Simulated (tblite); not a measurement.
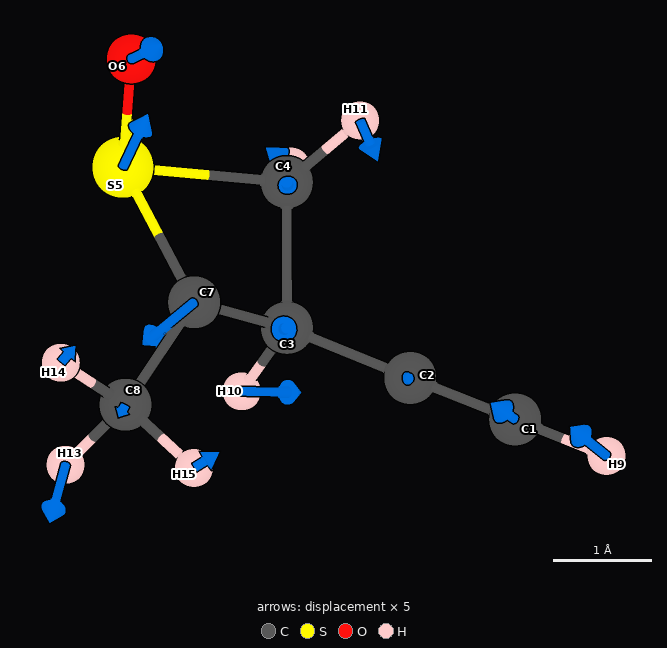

This is a relaxation of C6H7OS (multiplicity 2). The starting structure is drawn; blue arrows show the displacements, 5 times their true length. The two geometries are superimposed by the best rigid fit.

Style: ball-and-stick. Shown at a tilt.

Computed with GFN2-xTB geometry optimisation, gas phase (tblite 0.8.0). 

> What happened in the run?

Over 62 geometry steps the energy falls by 27.4 kJ/mol. The largest moves after the best rigid fit, 0.20 Å, are those of C and H atoms. By element the largest moves are C 0.20 Å, H 0.20 Å, O 0.15 Å, S 0.15 Å. Near-neighbour distances that change, for instance: C–S 1.751 → 1.780 Å, C–S 1.850 → 1.877 Å, O–S 1.488 → 1.463 Å, C–C 1.557 → 1.536 Å. Bond angles that change, for instance: O–S–C 105.6° → 112.4°, C–S–O 106.3° → 112.5°, C–C–C 124.2° → 129.8°.

The GFN2-xTB geometry optimisation behind this (15 atoms in its input) took 0.54 s (wall time) on one thread of Intel Xeon at 2.7 GHz, with a peak memory of 0.18 GiB. The host was shared with other jobs, which can slow a run.
